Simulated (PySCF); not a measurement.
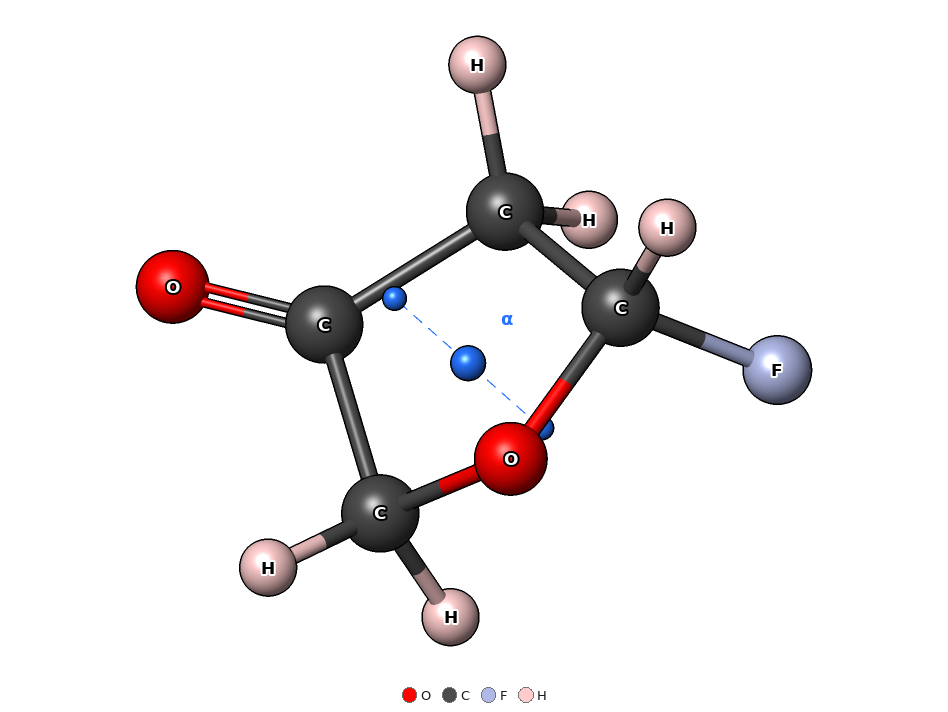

The small points mark where nucleus-independent chemical shifts (NICS) were computed: at the centre of each lettered ring and 1 Å above and below it. Geometry: a frame of a GFN2-xTB molecular-dynamics simulation, not a minimum. Level of theory: GIAO PBE0/pcSseg-1 NMR shielding, non-relativistic, gas phase (PySCF 2.14.0).

Give NICS(0), NICS(1) and the out-of-plane component NICS(1)zz for each ring (means of the two sides).

```csv
ring,members,NICS(0),NICS(1),NICS(1)zz
α,C4O,−0.8,−2.0,−3.4
```

Values in ppm.

> What do the values say about the ring currents?

Ring α: weak, as in a non-aromatic ring. NICS is one index among several.

The PBE0/pcSseg-1 NMR shielding run behind this (12 atoms in its input) took 17 s of wall time on one thread (processor not recorded).
